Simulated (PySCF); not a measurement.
# C3H7FOSi: core binding energies at several levels of theory

Aim: compute the core binding energies of C3H7FOSi (`C=C(CF)O[SiH3]`) at several levels, and see how far they spread and what each costs.

Programs: PySCF 2.14.0, with density-fitted response routines of our own. Each step states its level of theory. These are calculated values for one molecule in the gas phase, unless marked as measured. Atoms count from 0, in the outputs and in this text.

## (1) The molecule as given

13 atoms, charge 0, multiplicity 1; geometry from: GFN2-xTB. The atoms were then displaced at random by about 0.01 Å, so the start is not that level's minimum.

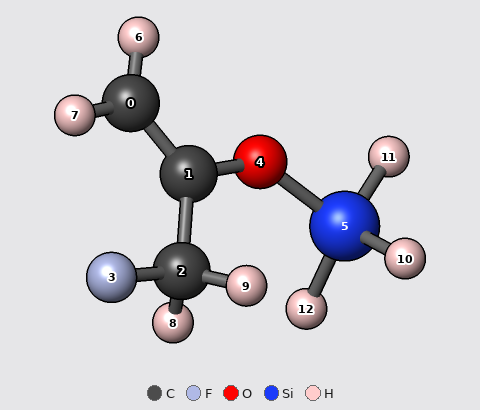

The starting geometry (carbon dark grey, fluorine light blue, oxygen red, silicon blue, hydrogen pink), atoms numbered.

## (2) Geometry optimisation at PBE0-D3(BJ)/def2-SVP

What the job is given:

```
{"job": {"xc": "PBE0", "basis": "def2-SVP", "d3": "d3bj", "grid": 1, "shake": 0.01, "kind": "geom"}, "charge": 0, "multiplicity": 1}
C     -0.573310    -1.972630     0.426660
C     -0.270140    -0.712900     0.085620
C     -0.840470     0.010070    -1.120920
F     -1.669750    -0.757880    -1.815400
O      0.611520    -0.003390     0.812000
Si     1.256460     1.496840     0.755420
H     -0.157020    -2.416530     1.290310
H     -1.278120    -2.503530    -0.170590
H     -1.356810     0.922590    -0.778580
H     -0.013260     0.285000    -1.789330
H      1.994130     1.683890    -0.481110
H      2.112660     1.423400     1.941950
H      0.189930     2.528170     0.833650
```

Run with:

```sh
$ OMP_NUM_THREADS=1 python probes_run.py task.json out
```

The driver reads the jobs from task.json and runs them one after another.

Log:

```text
step   0  E = -582.32561793  max force = 0.028129
step   1  E = -582.33159160  max force = 0.006661
step   2  E = -582.33183922  max force = 0.003400
step   3  E = -582.33186790  max force = 0.002283
step   4  E = -582.33191372  max force = 0.000599
step   5  E = -582.33192294  max force = 0.000378
optimisation converged
```

It took 57 s on 1 thread of Arm Neoverse N1, shared host; peak memory 0.49 GiB.

The steps of the relaxation:

```csv
step,energy from step 0 (eV),largest force component (eV/Å)
0,0.0000,1.4465
1,-0.1626,0.3425
2,-0.1693,0.1748
3,-0.1701,0.1174
4,-0.1713,0.0308
5,-0.1716,0.0194
```

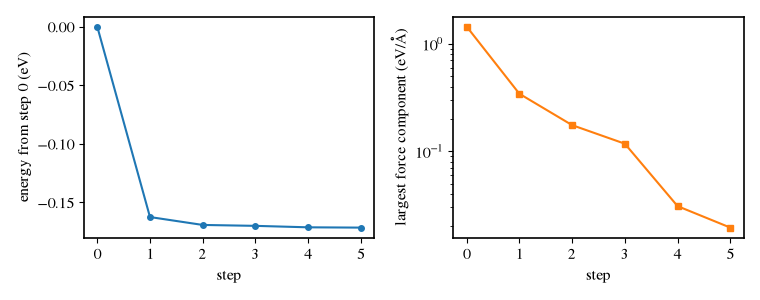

Energy and largest force along the relaxation.

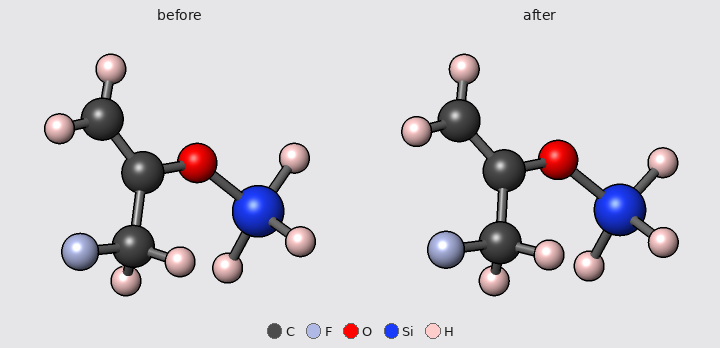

Before and after, at one scale.

Close pairs (by a distance rule), those that changed most:

```csv
bond,before (Å),after (Å),change (Å)
Si5–H10,1.452,1.495,+0.043
O4–Si5,1.634,1.671,+0.037
C0–H6,1.057,1.091,+0.034
C2–F3,1.327,1.361,+0.034
C0–H7,1.066,1.089,+0.023
Si5–H11,1.465,1.485,+0.020
C1–C2,1.518,1.503,-0.015
C1–O4,1.345,1.355,+0.010
```

The final coordinates are the input of the step that follows.

```csv
at the end point,value
point group (found at 0.08 Å tolerance),C1
"rotational constants (GHz, main isotopes)","5.454, 1.618, 1.277"
dipole moment (D),1.95
```

## (3) Core holes by ΔSCF: SCAN, X2C

What the job is given:

```
{"job": {"kind": "xps"}, "charge": 0, "multiplicity": 1}
C     -0.702771    -1.954194     0.446245
C     -0.286246    -0.738745     0.093431
C     -0.734049    -0.039386    -1.158809
F     -1.585488    -0.807351    -1.891754
O      0.590714    -0.038401     0.852166
Si     1.238597     1.501020     0.788946
H     -0.346319    -2.419548     1.366178
H     -1.403195    -2.485308    -0.196433
H     -1.240846     0.908652    -0.893441
H      0.147942     0.214492    -1.776835
H      1.984687     1.715287    -0.488194
H      2.163528     1.590968     1.947060
H      0.165549     2.535430     0.895995
```

Method: delta-SCF UKS SCAN, pcX-2 on the ionised atom, pcseg-1 elsewhere, spin-free X2C.

Log:

```text
ground state, core basis on atom 0 (C), 154 functions
  cycle   1  E = -583.54009181  |g| = 7.26e-01
  cycle   2  E = -583.31935506  |g| = 1.27e+00
  cycle   3  E = -583.63954568  |g| = 1.24e-01
  cycle   4  E = -583.64214700  |g| = 6.10e-02
  cycle   5  E = -583.64284060  |g| = 2.35e-02
  cycle   6  E = -583.64295629  |g| = 1.04e-02
  cycle   7  E = -583.64298390  |g| = 1.78e-03
  cycle   8  E = -583.64298292  |g| = 8.35e-04
  cycle   9  E = -583.64298359  |g| = 2.06e-04
  E(ground) = -583.67946544 Eh
hole in C 1s of atom 0
  cycle   1  E = -572.41456285  |g| = 1.51e+00
  cycle   2  E = -571.64974087  |g| = 1.85e+00
  cycle   3  E = -572.89410137  |g| = 4.86e-01
  cycle   4  E = -572.92205057  |g| = 4.28e-01
  cycle   5  E = -572.99206072  |g| = 7.27e-02
  cycle   6  E = -572.99408342  |g| = 2.06e-02
  cycle   7  E = -572.99428247  |g| = 7.18e-03
  cycle   8  E = -572.99431306  |g| = 3.81e-03
  cycle   9  E = -572.99432284  |g| = 2.32e-03
  cycle  10  E = -572.99432762  |g| = 8.04e-04
  cycle  11  E = -572.99432663  |g| = 1.99e-04
  E(ion) = -573.03084646 Eh   <S^2> = 0.7795   hole on atom = 1.000   binding energy = 289.764 eV
ground state, core basis on atom 1 (C), 154 functions
  cycle   1  E = -583.64555292  |g| = 6.08e-02
  cycle   2  E = -583.64511303  |g| = 4.69e-02
  cycle   3  E = -583.64516650  |g| = 4.57e-02
  cycle   4  E = -583.64570450  |g| = 7.61e-03
  cycle   5  E = -583.64571726  |g| = 1.36e-03
  cycle   6  E = -583.64571937  |g| = 3.72e-04
  E(ground) = -583.68244551 Eh
hole in C 1s of atom 1
  cycle   1  E = -572.32792730  |g| = 1.52e+00
  cycle   2  E = -570.76242779  |g| = 2.37e+00
  cycle   3  E = -572.76925074  |g| = 5.38e-01
  cycle   4  E = -572.78889355  |g| = 4.88e-01
  cycle   5  E = -572.89573438  |g| = 1.04e-01
  cycle   6  E = -572.89985675  |g| = 3.98e-02
  cycle   7  E = -572.90063892  |g| = 1.53e-02
  cycle   8  E = -572.90096367  |g| = 8.73e-03
  cycle   9  E = -572.90115042  |g| = 8.27e-03
  cycle  10  E = -572.90126736  |g| = 3.77e-03
  cycle  11  E = -572.90130553  |g| = 1.90e-03
  cycle  12  E = -572.90130783  |g| = 8.02e-04
  cycle  13  E = -572.90131001  |g| = 3.77e-04
  E(ion) = -572.93696130 Eh   <S^2> = 0.8551   hole on atom = 1.000   binding energy = 292.400 eV
ground state, core basis on atom 2 (C), 154 functions
  cycle   1  E = -583.64519049  |g| = 5.98e-02
  cycle   2  E = -583.64496106  |g| = 3.86e-02
  cycle   3  E = -583.64490046  |g| = 4.08e-02
  cycle   4  E = -583.64528857  |g| = 8.66e-03
  cycle   5  E = -583.64530329  |g| = 1.55e-03
  cycle   6  E = -583.64530559  |g| = 3.80e-04
  E(ground) = -583.68147339 Eh
hole in C 1s of atom 2
  cycle   1  E = -572.30545914  |g| = 1.50e+00
  cycle   2  E = -569.39239576  |g| = 2.67e+00
  cycle   3  E = -572.50274730  |g| = 9.37e-01
  cycle   4  E = -572.77467353  |g| = 4.69e-01
  cycle   5  E = -572.84478051  |g| = 1.54e-01
  cycle   6  E = -572.84790190  |g| = 1.18e-01
  cycle   7  E = -572.85541687  |g| = 1.91e-02
  cycle   8  E = -572.85556832  |g| = 1.04e-02
  cycle   9  E = -572.85561504  |g| = 3.68e-03
  cycle  10  E = -572.85562676  |g| = 2.10e-03
  cycle  11  E = -572.85563431  |g| = 1.34e-03
  cycle  12  E = -572.85563992  |g| = 1.02e-03
  cycle  13  E = -572.85564638  |g| = 8.27e-04
  cycle  14  E = -572.85565383  |g| = 5.94e-04
  cycle  15  E = -572.85565739  |g| = 2.63e-04
  E(ion) = -572.89271168 Eh   <S^2> = 0.7754   hole on atom = 1.000   binding energy = 293.577 eV
ground state, core basis on atom 3 (F), 154 functions
  cycle   1  E = -583.68671980  |g| = 1.17e-01
  cycle   2  E = -583.68641515  |g| = 5.82e-02
  cycle   3  E = -583.68629526  |g| = 6.43e-02
  cycle   4  E = -583.68686768  |g| = 9.93e-03
  cycle   5  E = -583.68689319  |g| = 1.61e-03
  cycle   6  E = -583.68689352  |g| = 2.37e-04
  E(ground) = -583.72491063 Eh
hole in F 1s of atom 3
  cycle   1  E = -557.33108608  |g| = 2.58e+00
  cycle   2  E = -555.93064558  |g| = 2.56e+00
  cycle   3  E = -557.60142202  |g| = 1.10e+00
  cycle   4  E = -558.16155690  |g| = 3.87e-01
  cycle   5  E = -558.19695284  |g| = 2.11e-01
  cycle   6  E = -558.21407786  |g| = 5.72e-02
  cycle   7  E = -558.21538749  |g| = 1.34e-02
  cycle   8  E = -558.21543054  |g| = 9.03e-03
  cycle   9  E = -558.21546833  |g| = 2.88e-03
  cycle  10  E = -558.21547246  |g| = 4.00e-04
  E(ion) = -558.26011758 Eh   <S^2> = 0.7568   hole on atom = 1.000   binding energy = 692.932 eV
ground state, core basis on atom 4 (O), 154 functions
  cycle   1  E = -583.67351083  |g| = 1.17e-01
  cycle   2  E = -583.67075739  |g| = 1.43e-01
  cycle   3  E = -583.67379264  |g| = 5.53e-02
  cycle   4  E = -583.67427719  |g| = 2.54e-02
  cycle   5  E = -583.67443018  |g| = 1.79e-03
  cycle   6  E = -583.67443066  |g| = 6.04e-04
  cycle   7  E = -583.67442964  |g| = 1.34e-04
  E(ground) = -583.70863869 Eh
hole in O 1s of atom 4
  cycle   1  E = -563.04028957  |g| = 2.23e+00
  cycle   2  E = -562.27860306  |g| = 2.36e+00
  cycle   3  E = -563.66779723  |g| = 6.64e-01
  cycle   4  E = -563.71228960  |g| = 5.57e-01
  cycle   5  E = -563.87179627  |g| = 7.65e-02
  cycle   6  E = -563.87385729  |g| = 2.71e-02
  cycle   7  E = -563.87420088  |g| = 8.62e-03
  cycle   8  E = -563.87423038  |g| = 4.94e-03
  cycle   9  E = -563.87424023  |g| = 1.51e-03
  cycle  10  E = -563.87424463  |g| = 9.96e-04
  cycle  11  E = -563.87424970  |g| = 8.31e-04
  cycle  12  E = -563.87425589  |g| = 5.92e-04
  cycle  13  E = -563.87425956  |g| = 2.82e-04
  E(ion) = -563.90968757 Eh   <S^2> = 0.7644   hole on atom = 1.000   binding energy = 538.757 eV
ground state, core basis on atom 5 (Si), 165 functions
  cycle   1  E = -583.73891110  |g| = 3.00e-01
  cycle   2  E = -583.73552201  |g| = 1.63e-01
  cycle   3  E = -583.73277584  |g| = 1.95e-01
  cycle   4  E = -583.74009937  |g| = 2.92e-02
  cycle   5  E = -583.74029550  |g| = 9.73e-03
  cycle   6  E = -583.74031856  |g| = 1.05e-03
  cycle   7  E = -583.74031830  |g| = 3.30e-04
  E(ground) = -583.73586142 Eh
hole in Si 1s of atom 5
  cycle   1  E = -514.77519912  |g| = 4.35e+00
  cycle   2  E = -513.64134407  |g| = 2.44e+00
  cycle   3  E = -512.54615682  |g| = 2.10e+00
  cycle   4  E = -515.73347335  |g| = 4.13e-01
  cycle   5  E = -515.78760099  |g| = 2.98e-01
  cycle   6  E = -515.81560295  |g| = 1.32e-01
  cycle   7  E = -515.82334706  |g| = 2.82e-02
  cycle   8  E = -515.82343226  |g| = 2.50e-02
  cycle   9  E = -515.82371745  |g| = 5.36e-03
  cycle  10  E = -515.82373083  |g| = 1.73e-03
  cycle  11  E = -515.82373281  |g| = 5.54e-04
  cycle  12  E = -515.82373255  |g| = 2.27e-04
  E(ion) = -515.82701238 Eh   <S^2> = 0.7523   hole on atom = 1.000   binding energy = 1847.894 eV
hole in Si 2p of atom 5
  cycle   1  E = -579.43548882  |g| = 1.23e+00
  cycle   2  E = -578.10782950  |g| = 1.54e+00
  cycle   3  E = -579.38323500  |g| = 7.93e-01
  cycle   4  E = -579.72059408  |g| = 2.25e-01
  cycle   5  E = -579.72318232  |g| = 2.53e-01
  cycle   6  E = -579.75041685  |g| = 4.69e-02
  cycle   7  E = -579.75140873  |g| = 1.97e-02
  cycle   8  E = -579.75154545  |g| = 9.17e-03
  cycle   9  E = -579.75158107  |g| = 1.86e-03
  cycle  10  E = -579.75158267  |g| = 5.60e-04
  cycle  11  E = -579.75158356  |g| = 2.55e-04
  E(ion) = -579.75832070 Eh   <S^2> = 0.7514   hole on atom = 1.003   binding energy = 108.234 eV
  2p3/2 = 107.980 eV   2p1/2 = 108.606 eV
```

Run time: 95 s. Hardware: 1 thread of Arm Neoverse N1, shared host; peak memory 0.61 GiB.

The holes in one table. −ε is the ground-state orbital energy:

```csv
hole,stands for,environment,ΔSCF (eV; 2p as the shell's mean),−ε (eV),⟨S²⟩
C1s on C0,C0,β carbon of an enol-ether or enamine type C=C,289.76,273.2,0.779
C1s on C1,C1,alkene carbon bearing oxygen,292.40 (doubtful),275.6,0.855
C1s on C2,C2,allylic sp3 CH2 bonded to F,293.58,276.2,0.775
F1s on F3,F3,fluorine on an sp3 carbon,692.93,666.8,0.757
O1s on O4,O4,"oxygen bonded to C, Si",538.76,517.5,0.764
Si1s on Si5,Si5,"silicon bonded to O, 3 H",1847.89,1794.4,0.752
Si2p on Si5,Si5,"silicon bonded to O, 3 H",108.19,97.2,0.751
```

Doubtful: the ion did not converge, its hole moved, or its ⟨S²⟩ is well above 0.75.

With the spin-orbit splitting: Si5 2p3/2 107.98, 2p1/2 108.61 eV. The table gives each 2p level as the mean over the whole 2p shell (two parts 2p3/2, one part 2p1/2), which differs a little from the single hole in the log.

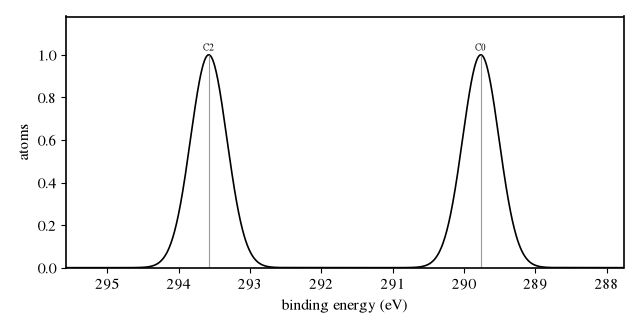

The C1s photoelectron lines, weighted by the number of atoms. Only 2 of the 3 C atoms are covered by sound results. Lines are broadened to a width of 0.60 eV (Gaussian).

## (4) Core holes by ΔSCF: B3LYP, X2C

The job, as its differences from that of step 3:

```diff
@@ -1,2 +1,2 @@
-{"job": {"kind": "xps"}, "charge": 0, "multiplicity": 1}
+{"job": {"kind": "xps", "xc": "B3LYP"}, "charge": 0, "multiplicity": 1}
 C     -0.702771    -1.954194     0.446245
```

With the program's defaults for keys left out, this is: delta-SCF UKS B3LYP, pcX-2 on the ionised atom, pcseg-1 elsewhere, spin-free X2C.

Log:

```text
ground state, core basis on atom 0 (C), 154 functions
  cycle   1  E = -583.67754436  |g| = 7.50e-01
  cycle   2  E = -583.50365221  |g| = 1.21e+00
  cycle   3  E = -583.78429438  |g| = 8.41e-02
  cycle   4  E = -583.78529447  |g| = 4.92e-02
  cycle   5  E = -583.78577907  |g| = 1.54e-02
  cycle   6  E = -583.78582815  |g| = 4.92e-03
  cycle   7  E = -583.78583722  |g| = 5.62e-04
  cycle   8  E = -583.78583651  |g| = 2.11e-04
  E(ground) = -583.78541126 Eh
hole in C 1s of atom 0
  cycle   1  E = -572.56014408  |g| = 1.51e+00
  cycle   2  E = -571.97726587  |g| = 1.78e+00
  cycle   3  E = -573.07016268  |g| = 3.89e-01
  cycle   4  E = -573.09229831  |g| = 3.23e-01
  cycle   5  E = -573.13121317  |g| = 4.41e-02
  cycle   6  E = -573.13194407  |g| = 1.32e-02
  cycle   7  E = -573.13203672  |g| = 3.78e-03
  cycle   8  E = -573.13204670  |g| = 2.10e-03
  cycle   9  E = -573.13205051  |g| = 8.38e-04
  cycle  10  E = -573.13205200  |g| = 4.91e-04
  E(ion) = -573.13165896 Eh   <S^2> = 0.7650   hole on atom = 1.000   binding energy = 289.903 eV
ground state, core basis on atom 1 (C), 154 functions
  cycle   1  E = -583.78821932  |g| = 4.65e-02
  cycle   2  E = -583.78803259  |g| = 3.68e-02
  cycle   3  E = -583.78822834  |g| = 2.19e-02
  cycle   4  E = -583.78833916  |g| = 5.83e-03
  cycle   5  E = -583.78834671  |g| = 7.83e-04
  cycle   6  E = -583.78834750  |g| = 1.73e-04
  E(ground) = -583.78797085 Eh
hole in C 1s of atom 1
  cycle   1  E = -572.47642373  |g| = 1.52e+00
  cycle   2  E = -571.44493081  |g| = 2.11e+00
  cycle   3  E = -572.95931307  |g| = 4.29e-01
  cycle   4  E = -572.99897863  |g| = 2.96e-01
  cycle   5  E = -573.03771828  |g| = 7.63e-02
  cycle   6  E = -573.03977397  |g| = 2.54e-02
  cycle   7  E = -573.04006782  |g| = 5.29e-03
  cycle   8  E = -573.04011730  |g| = 3.69e-03
  cycle   9  E = -573.04014821  |g| = 2.31e-03
  cycle  10  E = -573.04016829  |g| = 1.11e-03
  cycle  11  E = -573.04017270  |g| = 4.74e-04
  E(ion) = -573.03979489 Eh   <S^2> = 0.7823   hole on atom = 1.000   binding energy = 292.473 eV
ground state, core basis on atom 2 (C), 154 functions
  cycle   1  E = -583.78744756  |g| = 4.81e-02
  cycle   2  E = -583.78734815  |g| = 3.67e-02
  cycle   3  E = -583.78753625  |g| = 1.71e-02
  cycle   4  E = -583.78758158  |g| = 3.58e-03
  cycle   5  E = -583.78758328  |g| = 6.45e-04
  cycle   6  E = -583.78758356  |g| = 1.96e-04
  E(ground) = -583.78736250 Eh
hole in C 1s of atom 2
  cycle   1  E = -572.45214840  |g| = 1.51e+00
  cycle   2  E = -569.83848901  |g| = 2.57e+00
  cycle   3  E = -572.69933956  |g| = 8.66e-01
  cycle   4  E = -572.93679027  |g| = 4.00e-01
  cycle   5  E = -572.99024219  |g| = 1.22e-01
  cycle   6  E = -572.99328854  |g| = 7.95e-02
  cycle   7  E = -572.99654330  |g| = 1.23e-02
  cycle   8  E = -572.99661087  |g| = 3.93e-03
  cycle   9  E = -572.99661875  |g| = 1.54e-03
  cycle  10  E = -572.99661998  |g| = 8.17e-04
  cycle  11  E = -572.99662031  |g| = 3.18e-04
  E(ion) = -572.99641454 Eh   <S^2> = 0.7609   hole on atom = 1.000   binding energy = 293.637 eV
ground state, core basis on atom 3 (F), 154 functions
  cycle   1  E = -583.83496601  |g| = 8.43e-02
  cycle   2  E = -583.83468993  |g| = 5.70e-02
  cycle   3  E = -583.83492754  |g| = 3.91e-02
  cycle   4  E = -583.83514708  |g| = 5.36e-03
  cycle   5  E = -583.83515549  |g| = 6.71e-04
  cycle   6  E = -583.83515309  |g| = 1.89e-04
  E(ground) = -583.83457968 Eh
hole in F 1s of atom 3
  cycle   1  E = -557.49080942  |g| = 2.59e+00
  cycle   2  E = -556.15339257  |g| = 2.55e+00
  cycle   3  E = -557.86508201  |g| = 1.03e+00
  cycle   4  E = -558.34401114  |g| = 3.41e-01
  cycle   5  E = -558.37099112  |g| = 1.73e-01
  cycle   6  E = -558.38161537  |g| = 4.75e-02
  cycle   7  E = -558.38245635  |g| = 6.48e-03
  cycle   8  E = -558.38247043  |g| = 4.35e-03
  cycle   9  E = -558.38247833  |g| = 1.61e-03
  cycle  10  E = -558.38247868  |g| = 2.20e-04
  E(ion) = -558.38199436 Eh   <S^2> = 0.7547   hole on atom = 1.000   binding energy = 692.600 eV
ground state, core basis on atom 4 (O), 154 functions
  cycle   1  E = -583.81525392  |g| = 7.67e-02
  cycle   2  E = -583.81460151  |g| = 7.55e-02
  cycle   3  E = -583.81538879  |g| = 3.39e-02
  cycle   4  E = -583.81558790  |g| = 9.92e-03
  cycle   5  E = -583.81560928  |g| = 9.04e-04
  cycle   6  E = -583.81560866  |g| = 1.12e-04
  E(ground) = -583.81546201 Eh
hole in O 1s of atom 4
  cycle   1  E = -563.19879974  |g| = 2.24e+00
  cycle   2  E = -562.65771907  |g| = 2.27e+00
  cycle   3  E = -563.92567324  |g| = 4.84e-01
  cycle   4  E = -563.94648255  |g| = 4.01e-01
  cycle   5  E = -564.02588627  |g| = 4.63e-02
  cycle   6  E = -564.02660789  |g| = 1.46e-02
  cycle   7  E = -564.02670962  |g| = 3.38e-03
  cycle   8  E = -564.02671174  |g| = 1.65e-03
  cycle   9  E = -564.02671305  |g| = 2.73e-04
  E(ion) = -564.02682802 Eh   <S^2> = 0.7568   hole on atom = 1.000   binding energy = 538.476 eV
ground state, core basis on atom 5 (Si), 165 functions
  cycle   1  E = -583.85543026  |g| = 1.75e-01
  cycle   2  E = -583.85454298  |g| = 1.00e-01
  cycle   3  E = -583.85478740  |g| = 8.64e-02
  cycle   4  E = -583.85616195  |g| = 1.44e-02
  cycle   5  E = -583.85619872  |g| = 4.67e-03
  cycle   6  E = -583.85620466  |g| = 4.55e-04
  E(ground) = -583.85638380 Eh
hole in Si 1s of atom 5
  cycle   1  E = -514.92898538  |g| = 4.39e+00
  cycle   2  E = -513.97520882  |g| = 2.36e+00
  cycle   3  E = -513.82933603  |g| = 1.89e+00
  cycle   4  E = -515.90509083  |g| = 4.42e-01
  cycle   5  E = -515.93049220  |g| = 4.11e-01
  cycle   6  E = -515.99131341  |g| = 9.22e-02
  cycle   7  E = -515.99550845  |g| = 2.18e-02
  cycle   8  E = -515.99565107  |g| = 1.54e-02
  cycle   9  E = -515.99575822  |g| = 1.81e-03
  cycle  10  E = -515.99575990  |g| = 6.55e-04
  cycle  11  E = -515.99575994  |g| = 1.65e-04
  E(ion) = -515.99591644 Eh   <S^2> = 0.7517   hole on atom = 1.000   binding energy = 1846.577 eV
hole in Si 2p of atom 5
  cycle   1  E = -579.55956757  |g| = 1.22e+00
  cycle   2  E = -578.41678914  |g| = 1.48e+00
  cycle   3  E = -579.59365998  |g| = 6.98e-01
  cycle   4  E = -579.85653964  |g| = 1.82e-01
  cycle   5  E = -579.86399152  |g| = 1.86e-01
  cycle   6  E = -579.87821034  |g| = 3.70e-02
  cycle   7  E = -579.87884426  |g| = 1.08e-02
  cycle   8  E = -579.87888248  |g| = 5.19e-03
  cycle   9  E = -579.87889344  |g| = 9.78e-04
  cycle  10  E = -579.87889397  |g| = 3.89e-04
  E(ion) = -579.87907894 Eh   <S^2> = 0.7518   hole on atom = 1.002   binding energy = 108.228 eV
  2p3/2 = 107.977 eV   2p1/2 = 108.598 eV
```

Run time: 1.9 min. Hardware: 1 thread of Arm Neoverse N1, shared host; peak memory 0.7 GiB.

The holes in one table. −ε is the ground-state orbital energy:

```csv
hole,stands for,environment,ΔSCF (eV; 2p as the shell's mean),−ε (eV),⟨S²⟩
C1s on C0,C0,β carbon of an enol-ether or enamine type C=C,289.90,276.6,0.765
C1s on C1,C1,alkene carbon bearing oxygen,292.47,278.9,0.782
C1s on C2,C2,allylic sp3 CH2 bonded to F,293.64,279.6,0.761
F1s on F3,F3,fluorine on an sp3 carbon,692.60,672.2,0.755
O1s on O4,O4,"oxygen bonded to C, Si",538.48,521.6,0.757
Si1s on Si5,Si5,"silicon bonded to O, 3 H",1846.58,1804.0,0.752
Si2p on Si5,Si5,"silicon bonded to O, 3 H",108.18,99.8,0.752
```

With the spin-orbit splitting: Si5 2p3/2 107.98, 2p1/2 108.60 eV. The table gives each 2p level as the mean over the whole 2p shell (two parts 2p3/2, one part 2p1/2), which differs a little from the single hole in the log.

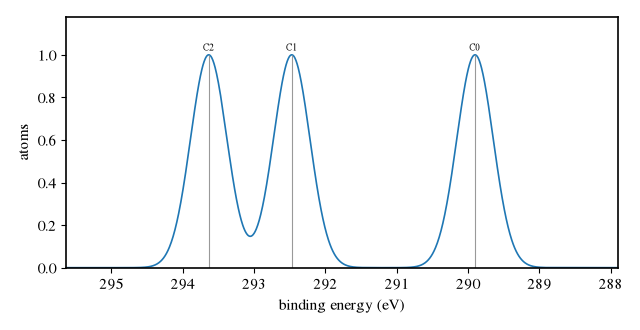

The C1s photoelectron lines, weighted by the number of atoms. Lines are broadened to a width of 0.60 eV (Gaussian).

(Part 1 of 4 ends here.)
